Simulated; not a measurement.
**Molecular dynamics of TiH₂Cl₃F (part 1 of 3)**

TiH₂Cl₃F, computed with RKS PBE0-D4/def2-SVP.

It belongs to a series of runs on one base structure; here: dynamics from the highest image of the converged band. Figures and captions count atoms from 1; the log counts them from 0 in places.

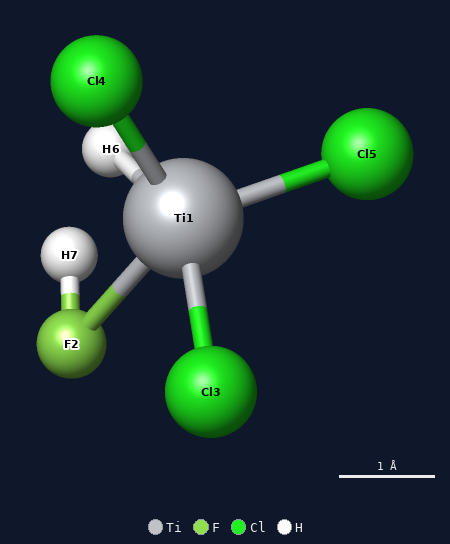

The starting structure (ball-and-stick view, seen at a tilt; atoms are numbered from 1 in the order of the input). Sticks mark near contacts. Bond lengths as drawn: Cl–Ti 2.14 to 2.19 Å, F–H 1.02 Å, F–Ti 2.15 Å and H–Ti 1.78 Å.

## Key numbers

| quantity | value |
| --- | --- |
| outcome | finished |
| mean temperature over the second half | 1932 K |
| trajectory | 200 steps, 100 fs |
| ensemble | nve |
| temperature in the input | 100.0 K |
| time step | 0.5 fs |
| potential energy (last step) | −63401.5552 eV |
| mean-field energy (last step) | −63401.3811 eV |
| largest force (length of the vector) (last step) | 3.855 eV/Å |
| hardware | 4 threads of Arm Neoverse V1, 24 GiB of memory available, shared host |
| wall time | 8 min (CPU time 30 min) |
| peak memory | 0.3 GiB |

## Remarks

So short a trajectory is not equilibrated.

## Input
```yaml
crystal:
  periodic: [false, false, false]
  atoms:
    - { symbol: Ti, position_ang: [-0.329217, 0.0, -0.129281] }
    - { symbol: F, position_ang: [-0.044813, 0.0, 2.000691] }
    - { symbol: Cl, position_ang: [1.85746, 0.0, -0.120753] }
    - { symbol: Cl, position_ang: [-0.960937, 1.758466, -1.178919] }
    - { symbol: Cl, position_ang: [-0.960937, -1.758466, -1.178919] }
    - { symbol: H, position_ang: [-1.812778, 0.0, 0.862271] }
    - { symbol: H, position_ang: [-1.043976, 0.0, 1.806109] }
basis:
  gaussian: { orbitals: def2-SVP }
hamiltonian:
  xc: pbe0
  dispersion: d4
md:
  timestep: 0.5
  n_steps: 200
  ensemble: nve
  temperature: 100.0
  initial_velocities: maxwell_boltzmann
  seed: 2905
```

Launched with:
```bash
dft run input.yaml --threads 4 --pin off --max-ram 5120MiB --backend cpu --events-out ev --progress --plain --runs-dir out
```

## Output
```
Engine: dft, aarch64-unknown-linux-gnu
Functional definition: PBE0
  parameter a = 0.25
  parameter kappa = 0.804
  parameter beta = 0.06672455060314922
  exchange = (1 - a)*pbe_x(kappa = kappa, mu = beta*pi^2/3) + a*exact_x
  correlation = pbe_c(beta = beta)
1165 factors; integrals over basis functions are off by at most 3.3e-4 eV
mean field evaluation 1: about -63397.1500 eV, gradient 3.5e1 eV
mean field evaluation 2: about -63311.0553 eV, gradient 2.4e2 eV
mean field evaluation 4: about -63399.6761 eV, gradient 1.2e1 eV
mean field evaluation 8: about -63400.0527 eV, gradient 1.8e-1 eV
mean field evaluation 16: about -63400.0528 eV, gradient 4.1e-5 eV
mean field -63400.05284596 eV, -2329.9089679899 hartree, gradient 4.1e-5 eV, S^2 0.000000; 0 other end points of the search recorded, 0 dependent functions left out
the calculation of the forces begins
reference -63400.05292539 eV, -2329.9089709087 hartree; 42, 42 occupied and 67, 67 virtual orbitals, 1165 factors
md step     0: t =     0.00 fs  T =   100.0 K  F+E_penalty+E_count = -63400.23307759 eV  E_kin = 0.064630 eV  conserved = -63400.16844759 eV  (32 SCF iters)
these checks for a lower state are left out or cut short: starts, cluster_reference, orbital_swaps, neighbouring_geometries, increment
1165 factors; integrals over basis functions are off by at most 3.3e-4 eV
mean field -63400.05243613 eV, -2329.9089529288 hartree, gradient 1.3e-5 eV, S^2 0.000000; 0 other end points of the search recorded, 0 dependent functions left out
the calculation of the forces begins
reference -63400.05251552 eV, -2329.9089558464 hartree; 42, 42 occupied and 67, 67 virtual orbitals, 1165 factors
md step     1: t =     0.50 fs  T =    99.7 K  F+E_penalty+E_count = -63400.23291300 eV  E_kin = 0.064468 eV  conserved = -63400.16844503 eV  (30 SCF iters)
[... from here on the SCF iterations and repeated set-up lines of each step are left out, up to the last step ...]
md step     2: t =     1.00 fs  T =    98.4 K  F+E_penalty+E_count = -63400.23202292 eV  E_kin = 0.063585 eV  conserved = -63400.16843758 eV  (30 SCF iters)
md step     3: t =     1.50 fs  T =    96.1 K  F+E_penalty+E_count = -63400.23052175 eV  E_kin = 0.062095 eV  conserved = -63400.16842676 eV  (30 SCF iters)
md step     4: t =     2.00 fs  T =    93.1 K  F+E_penalty+E_count = -63400.22857777 eV  E_kin = 0.060163 eV  conserved = -63400.16841446 eV  (30 SCF iters)
md step     5: t =     2.50 fs  T =    89.7 K  F+E_penalty+E_count = -63400.22638392 eV  E_kin = 0.057982 eV  conserved = -63400.16840226 eV  (29 SCF iters)
md step     6: t =     3.00 fs  T =    86.2 K  F+E_penalty+E_count = -63400.22413005 eV  E_kin = 0.055738 eV  conserved = -63400.16839204 eV  (29 SCF iters)
md step     7: t =     3.50 fs  T =    82.9 K  F+E_penalty+E_count = -63400.22197748 eV  E_kin = 0.053593 eV  conserved = -63400.16838473 eV  (29 SCF iters)
md step     8: t =     4.00 fs  T =    79.9 K  F+E_penalty+E_count = -63400.22004219 eV  E_kin = 0.051661 eV  conserved = -63400.16838087 eV  (28 SCF iters)
md step     9: t =     4.50 fs  T =    77.4 K  F+E_penalty+E_count = -63400.21838520 eV  E_kin = 0.050005 eV  conserved = -63400.16838053 eV  (28 SCF iters)
md step    10: t =     5.00 fs  T =    75.2 K  F+E_penalty+E_count = -63400.21701152 eV  E_kin = 0.048628 eV  conserved = -63400.16838316 eV  (28 SCF iters)
md step    11: t =     5.50 fs  T =    73.5 K  F+E_penalty+E_count = -63400.21587774 eV  E_kin = 0.047490 eV  conserved = -63400.16838808 eV  (29 SCF iters)
md step    12: t =     6.00 fs  T =    72.0 K  F+E_penalty+E_count = -63400.21490605 eV  E_kin = 0.046512 eV  conserved = -63400.16839392 eV  (29 SCF iters)
md step    13: t =     6.50 fs  T =    70.6 K  F+E_penalty+E_count = -63400.21400516 eV  E_kin = 0.045606 eV  conserved = -63400.16839919 eV  (29 SCF iters)
md step    14: t =     7.00 fs  T =    69.1 K  F+E_penalty+E_count = -63400.21309385 eV  E_kin = 0.044691 eV  conserved = -63400.16840239 eV  (29 SCF iters)
md step    15: t =     7.50 fs  T =    67.6 K  F+E_penalty+E_count = -63400.21212406 eV  E_kin = 0.043722 eV  conserved = -63400.16840246 eV  (29 SCF iters)
md step    16: t =     8.00 fs  T =    66.1 K  F+E_penalty+E_count = -63400.21109797 eV  E_kin = 0.042699 eV  conserved = -63400.16839894 eV  (29 SCF iters)
md step    17: t =     8.50 fs  T =    64.5 K  F+E_penalty+E_count = -63400.21007447 eV  E_kin = 0.041682 eV  conserved = -63400.16839242 eV  (29 SCF iters)
md step    18: t =     9.00 fs  T =    63.1 K  F+E_penalty+E_count = -63400.20916050 eV  E_kin = 0.040776 eV  conserved = -63400.16838446 eV  (29 SCF iters)
md step    19: t =     9.50 fs  T =    62.1 K  F+E_penalty+E_count = -63400.20848654 eV  E_kin = 0.040110 eV  conserved = -63400.16837684 eV  (28 SCF iters)
md step    20: t =    10.00 fs  T =    61.6 K  F+E_penalty+E_count = -63400.20817279 eV  E_kin = 0.039801 eV  conserved = -63400.16837227 eV  (28 SCF iters)
md step    21: t =    10.50 fs  T =    61.8 K  F+E_penalty+E_count = -63400.20829041 eV  E_kin = 0.039918 eV  conserved = -63400.16837262 eV  (28 SCF iters)
md step    22: t =    11.00 fs  T =    62.6 K  F+E_penalty+E_count = -63400.20883332 eV  E_kin = 0.040455 eV  conserved = -63400.16837857 eV  (31 SCF iters)
md step    23: t =    11.50 fs  T =    63.9 K  F+E_penalty+E_count = -63400.20970838 eV  E_kin = 0.041319 eV  conserved = -63400.16838924 eV  (28 SCF iters)
md step    24: t =    12.00 fs  T =    65.5 K  F+E_penalty+E_count = -63400.21074881 eV  E_kin = 0.042346 eV  conserved = -63400.16840252 eV  (28 SCF iters)
md step    25: t =    12.50 fs  T =    67.0 K  F+E_penalty+E_count = -63400.21174726 eV  E_kin = 0.043332 eV  conserved = -63400.16841562 eV  (28 SCF iters)
md step    26: t =    13.00 fs  T =    68.2 K  F+E_penalty+E_count = -63400.21249923 eV  E_kin = 0.044073 eV  conserved = -63400.16842588 eV  (29 SCF iters)
md step    27: t =    13.50 fs  T =    68.7 K  F+E_penalty+E_count = -63400.21284470 eV  E_kin = 0.044413 eV  conserved = -63400.16843143 eV  (29 SCF iters)
md step    28: t =    14.00 fs  T =    68.5 K  F+E_penalty+E_count = -63400.21269785 eV  E_kin = 0.044266 eV  conserved = -63400.16843167 eV  (29 SCF iters)
md step    29: t =    14.50 fs  T =    67.5 K  F+E_penalty+E_count = -63400.21205842 eV  E_kin = 0.043632 eV  conserved = -63400.16842673 eV  (29 SCF iters)
md step    30: t =    15.00 fs  T =    65.9 K  F+E_penalty+E_count = -63400.21100641 eV  E_kin = 0.042588 eV  conserved = -63400.16841809 eV  (29 SCF iters)
md step    31: t =    15.50 fs  T =    63.9 K  F+E_penalty+E_count = -63400.20968067 eV  E_kin = 0.041273 eV  conserved = -63400.16840752 eV  (29 SCF iters)
md step    32: t =    16.00 fs  T =    61.7 K  F+E_penalty+E_count = -63400.20824981 eV  E_kin = 0.039853 eV  conserved = -63400.16839721 eV  (29 SCF iters)
md step    33: t =    16.50 fs  T =    59.6 K  F+E_penalty+E_count = -63400.20687959 eV  E_kin = 0.038491 eV  conserved = -63400.16838892 eV  (29 SCF iters)
md step    34: t =    17.00 fs  T =    57.7 K  F+E_penalty+E_count = -63400.20570392 eV  E_kin = 0.037320 eV  conserved = -63400.16838401 eV  (29 SCF iters)
md step    35: t =    17.50 fs  T =    56.4 K  F+E_penalty+E_count = -63400.20480282 eV  E_kin = 0.036420 eV  conserved = -63400.16838322 eV  (28 SCF iters)
md step    36: t =    18.00 fs  T =    55.4 K  F+E_penalty+E_count = -63400.20419065 eV  E_kin = 0.035804 eV  conserved = -63400.16838650 eV  (28 SCF iters)
md step    37: t =    18.50 fs  T =    54.8 K  F+E_penalty+E_count = -63400.20381630 eV  E_kin = 0.035423 eV  conserved = -63400.16839320 eV  (28 SCF iters)
md step    38: t =    19.00 fs  T =    54.4 K  F+E_penalty+E_count = -63400.20357478 eV  E_kin = 0.035173 eV  conserved = -63400.16840205 eV  (29 SCF iters)
md step    39: t =    19.50 fs  T =    54.0 K  F+E_penalty+E_count = -63400.20332849 eV  E_kin = 0.034917 eV  conserved = -63400.16841108 eV  (28 SCF iters)
md step    40: t =    20.00 fs  T =    53.4 K  F+E_penalty+E_count = -63400.20293587 eV  E_kin = 0.034517 eV  conserved = -63400.16841847 eV  (28 SCF iters)
md step    41: t =    20.50 fs  T =    52.4 K  F+E_penalty+E_count = -63400.20228083 eV  E_kin = 0.033858 eV  conserved = -63400.16842263 eV  (28 SCF iters)
md step    42: t =    21.00 fs  T =    50.9 K  F+E_penalty+E_count = -63400.20129835 eV  E_kin = 0.032876 eV  conserved = -63400.16842251 eV  (28 SCF iters)
md step    43: t =    21.50 fs  T =    48.9 K  F+E_penalty+E_count = -63400.19999080 eV  E_kin = 0.031573 eV  conserved = -63400.16841794 eV  (28 SCF iters)
md step    44: t =    22.00 fs  T =    46.5 K  F+E_penalty+E_count = -63400.19843093 eV  E_kin = 0.030021 eV  conserved = -63400.16840963 eV  (31 SCF iters)
md step    45: t =    22.50 fs  T =    43.9 K  F+E_penalty+E_count = -63400.19675050 eV  E_kin = 0.028351 eV  conserved = -63400.16839909 eV  (28 SCF iters)
md step    46: t =    23.00 fs  T =    41.4 K  F+E_penalty+E_count = -63400.19511676 eV  E_kin = 0.026729 eV  conserved = -63400.16838822 eV  (28 SCF iters)
md step    47: t =    23.50 fs  T =    39.2 K  F+E_penalty+E_count = -63400.19370215 eV  E_kin = 0.025323 eV  conserved = -63400.16837879 eV  (28 SCF iters)
md step    48: t =    24.00 fs  T =    37.6 K  F+E_penalty+E_count = -63400.19265484 eV  E_kin = 0.024282 eV  conserved = -63400.16837251 eV  (28 SCF iters)
md step    49: t =    24.50 fs  T =    36.7 K  F+E_penalty+E_count = -63400.19207503 eV  E_kin = 0.023705 eV  conserved = -63400.16836991 eV  (29 SCF iters)
md step    50: t =    25.00 fs  T =    36.6 K  F+E_penalty+E_count = -63400.19200398 eV  E_kin = 0.023633 eV  conserved = -63400.16837092 eV  (28 SCF iters)
md step    51: t =    25.50 fs  T =    37.2 K  F+E_penalty+E_count = -63400.19242446 eV  E_kin = 0.024050 eV  conserved = -63400.16837480 eV  (28 SCF iters)
md step    52: t =    26.00 fs  T =    38.5 K  F+E_penalty+E_count = -63400.19327151 eV  E_kin = 0.024891 eV  conserved = -63400.16838051 eV  (28 SCF iters)
md step    53: t =    26.50 fs  T =    40.3 K  F+E_penalty+E_count = -63400.19444859 eV  E_kin = 0.026062 eV  conserved = -63400.16838697 eV  (29 SCF iters)
md step    54: t =    27.00 fs  T =    42.5 K  F+E_penalty+E_count = -63400.19584486 eV  E_kin = 0.027452 eV  conserved = -63400.16839328 eV  (29 SCF iters)
md step    55: t =    27.50 fs  T =    44.8 K  F+E_penalty+E_count = -63400.19734984 eV  E_kin = 0.028951 eV  conserved = -63400.16839885 eV  (29 SCF iters)
md step    56: t =    28.00 fs  T =    47.1 K  F+E_penalty+E_count = -63400.19886354 eV  E_kin = 0.030460 eV  conserved = -63400.16840337 eV  (29 SCF iters)
md step    57: t =    28.50 fs  T =    49.4 K  F+E_penalty+E_count = -63400.20030191 eV  E_kin = 0.031895 eV  conserved = -63400.16840686 eV  (29 SCF iters)
md step    58: t =    29.00 fs  T =    51.4 K  F+E_penalty+E_count = -63400.20159816 eV  E_kin = 0.033189 eV  conserved = -63400.16840942 eV  (29 SCF iters)
md step    59: t =    29.50 fs  T =    53.1 K  F+E_penalty+E_count = -63400.20270128 eV  E_kin = 0.034290 eV  conserved = -63400.16841100 eV  (29 SCF iters)
md step    60: t =    30.00 fs  T =    54.4 K  F+E_penalty+E_count = -63400.20357459 eV  E_kin = 0.035162 eV  conserved = -63400.16841230 eV  (29 SCF iters)
md step    61: t =    30.50 fs  T =    55.4 K  F+E_penalty+E_count = -63400.20419166 eV  E_kin = 0.035778 eV  conserved = -63400.16841332 eV  (29 SCF iters)
md step    62: t =    31.00 fs  T =    55.9 K  F+E_penalty+E_count = -63400.20453485 eV  E_kin = 0.036121 eV  conserved = -63400.16841387 eV  (29 SCF iters)
md step    63: t =    31.50 fs  T =    56.0 K  F+E_penalty+E_count = -63400.20459501 eV  E_kin = 0.036181 eV  conserved = -63400.16841400 eV  (29 SCF iters)
md step    64: t =    32.00 fs  T =    55.6 K  F+E_penalty+E_count = -63400.20437170 eV  E_kin = 0.035958 eV  conserved = -63400.16841357 eV  (29 SCF iters)
md step    65: t =    32.50 fs  T =    54.9 K  F+E_penalty+E_count = -63400.20387515 eV  E_kin = 0.035463 eV  conserved = -63400.16841238 eV  (29 SCF iters)
md step    66: t =    33.00 fs  T =    53.7 K  F+E_penalty+E_count = -63400.20312920 eV  E_kin = 0.034719 eV  conserved = -63400.16841021 eV  (31 SCF iters)
md step    67: t =    33.50 fs  T =    52.2 K  F+E_penalty+E_count = -63400.20217447 eV  E_kin = 0.033768 eV  conserved = -63400.16840683 eV  (29 SCF iters)
md step    68: t =    34.00 fs  T =    50.5 K  F+E_penalty+E_count = -63400.20107115 eV  E_kin = 0.032669 eV  conserved = -63400.16840213 eV  (29 SCF iters)
md step    69: t =    34.50 fs  T =    48.7 K  F+E_penalty+E_count = -63400.19990018 eV  E_kin = 0.031504 eV  conserved = -63400.16839616 eV  (29 SCF iters)
md step    70: t =    35.00 fs  T =    47.0 K  F+E_penalty+E_count = -63400.19876195 eV  E_kin = 0.030373 eV  conserved = -63400.16838919 eV  (29 SCF iters)
md step    71: t =    35.50 fs  T =    45.5 K  F+E_penalty+E_count = -63400.19777177 eV  E_kin = 0.029390 eV  conserved = -63400.16838169 eV  (29 SCF iters)
md step    72: t =    36.00 fs  T =    44.4 K  F+E_penalty+E_count = -63400.19705193 eV  E_kin = 0.028678 eV  conserved = -63400.16837434 eV  (29 SCF iters)
md step    73: t =    36.50 fs  T =    43.9 K  F+E_penalty+E_count = -63400.19672116 eV  E_kin = 0.028353 eV  conserved = -63400.16836789 eV  (29 SCF iters)
md step    74: t =    37.00 fs  T =    44.1 K  F+E_penalty+E_count = -63400.19688275 eV  E_kin = 0.028520 eV  conserved = -63400.16836305 eV  (29 SCF iters)
md step    75: t =    37.50 fs  T =    45.3 K  F+E_penalty+E_count = -63400.19761389 eV  E_kin = 0.029254 eV  conserved = -63400.16836032 eV  (29 SCF iters)
md step    76: t =    38.00 fs  T =    47.3 K  F+E_penalty+E_count = -63400.19895808 eV  E_kin = 0.030598 eV  conserved = -63400.16835986 eV  (29 SCF iters)
md step    77: t =    38.50 fs  T =    50.4 K  F+E_penalty+E_count = -63400.20092342 eV  E_kin = 0.032561 eV  conserved = -63400.16836197 eV  (29 SCF iters)
md step    78: t =    39.00 fs  T =    54.3 K  F+E_penalty+E_count = -63400.20348441 eV  E_kin = 0.035119 eV  conserved = -63400.16836495 eV  (29 SCF iters)
md step    79: t =    39.50 fs  T =    59.1 K  F+E_penalty+E_count = -63400.20659498 eV  E_kin = 0.038227 eV  conserved = -63400.16836845 eV  (29 SCF iters)
md step    80: t =    40.00 fs  T =    64.7 K  F+E_penalty+E_count = -63400.21020016 eV  E_kin = 0.041829 eV  conserved = -63400.16837122 eV  (29 SCF iters)
md step    81: t =    40.50 fs  T =    71.0 K  F+E_penalty+E_count = -63400.21425362 eV  E_kin = 0.045881 eV  conserved = -63400.16837270 eV  (29 SCF iters)
md step    82: t =    41.00 fs  T =    77.9 K  F+E_penalty+E_count = -63400.21873218 eV  E_kin = 0.050360 eV  conserved = -63400.16837184 eV  (29 SCF iters)
md step    83: t =    41.50 fs  T =    85.5 K  F+E_penalty+E_count = -63400.22364958 eV  E_kin = 0.055282 eV  conserved = -63400.16836805 eV  (29 SCF iters)
md step    84: t =    42.00 fs  T =    93.9 K  F+E_penalty+E_count = -63400.22906557 eV  E_kin = 0.060704 eV  conserved = -63400.16836139 eV  (29 SCF iters)
md step    85: t =    42.50 fs  T =   103.3 K  F+E_penalty+E_count = -63400.23508890 eV  E_kin = 0.066738 eV  conserved = -63400.16835127 eV  (29 SCF iters)
md step    86: t =    43.00 fs  T =   113.8 K  F+E_penalty+E_count = -63400.24187858 eV  E_kin = 0.073540 eV  conserved = -63400.16833832 eV  (29 SCF iters)
md step    87: t =    43.50 fs  T =   125.8 K  F+E_penalty+E_count = -63400.24963758 eV  E_kin = 0.081314 eV  conserved = -63400.16832324 eV  (29 SCF iters)
md step    88: t =    44.00 fs  T =   139.7 K  F+E_penalty+E_count = -63400.25860294 eV  E_kin = 0.090296 eV  conserved = -63400.16830677 eV  (32 SCF iters)
md step    89: t =    44.50 fs  T =   155.9 K  F+E_penalty+E_count = -63400.26903165 eV  E_kin = 0.100741 eV  conserved = -63400.16829065 eV  (37 SCF iters)
md step    90: t =    45.00 fs  T =   174.7 K  F+E_penalty+E_count = -63400.28117797 eV  E_kin = 0.112901 eV  conserved = -63400.16827686 eV  (37 SCF iters)
md step    91: t =    45.50 fs  T =   196.5 K  F+E_penalty+E_count = -63400.29526342 eV  E_kin = 0.126995 eV  conserved = -63400.16826843 eV  (37 SCF iters)
md step    92: t =    46.00 fs  T =   221.5 K  F+E_penalty+E_count = -63400.31143502 eV  E_kin = 0.143166 eV  conserved = -63400.16826942 eV  (37 SCF iters)
md step    93: t =    46.50 fs  T =   249.8 K  F+E_penalty+E_count = -63400.32971321 eV  E_kin = 0.161430 eV  conserved = -63400.16828327 eV  (37 SCF iters)
md step    94: t =    47.00 fs  T =   281.0 K  F+E_penalty+E_count = -63400.34994458 eV  E_kin = 0.181632 eV  conserved = -63400.16831248 eV  (37 SCF iters)
md step    95: t =    47.50 fs  T =   314.8 K  F+E_penalty+E_count = -63400.37178232 eV  E_kin = 0.203428 eV  conserved = -63400.16835399 eV  (36 SCF iters)
md step    96: t =    48.00 fs  T =   350.2 K  F+E_penalty+E_count = -63400.39474407 eV  E_kin = 0.226347 eV  conserved = -63400.16839719 eV  (36 SCF iters, 3 dispersion substeps)
md step    97: t =    48.50 fs  T =   386.8 K  F+E_penalty+E_count = -63400.41838294 eV  E_kin = 0.249960 eV  conserved = -63400.16842257 eV  (36 SCF iters)
md step    98: t =    49.00 fs  T =   424.2 K  F+E_penalty+E_count = -63400.44258621 eV  E_kin = 0.274179 eV  conserved = -63400.16840723 eV  (36 SCF iters, 3 dispersion substeps)
md step    99: t =    49.50 fs  T =   463.5 K  F+E_penalty+E_count = -63400.46790690 eV  E_kin = 0.299570 eV  conserved = -63400.16833718 eV  (36 SCF iters, 3 dispersion substeps)
md step   100: t =    50.00 fs  T =   506.7 K  F+E_penalty+E_count = -63400.49572136 eV  E_kin = 0.327493 eV  conserved = -63400.16822871 eV  (36 SCF iters, 3 dispersion substeps)
md step   101: t =    50.50 fs  T =   556.7 K  F+E_penalty+E_count = -63400.52793662 eV  E_kin = 0.359801 eV  conserved = -63400.16813565 eV  (36 SCF iters, 3 dispersion substeps)
md step   102: t =    51.00 fs  T =   615.9 K  F+E_penalty+E_count = -63400.56618746 eV  E_kin = 0.398066 eV  conserved = -63400.16812167 eV  (36 SCF iters, 3 dispersion substeps)
md step   103: t =    51.50 fs  T =   685.0 K  F+E_penalty+E_count = -63400.61092873 eV  E_kin = 0.442716 eV  conserved = -63400.16821293 eV  (36 SCF iters, 3 dispersion substeps)
md step   104: t =    52.00 fs  T =   762.4 K  F+E_penalty+E_count = -63400.66108482 eV  E_kin = 0.492713 eV  conserved = -63400.16837139 eV  (36 SCF iters, 3 dispersion substeps)
md step   105: t =    52.50 fs  T =   844.8 K  F+E_penalty+E_count = -63400.71449753 eV  E_kin = 0.545976 eV  conserved = -63400.16852170 eV  (36 SCF iters, 3 dispersion substeps)
md step   106: t =    53.00 fs  T =   928.4 K  F+E_penalty+E_count = -63400.76863584 eV  E_kin = 0.600036 eV  conserved = -63400.16860034 eV  (32 SCF iters, 3 dispersion substeps)
```
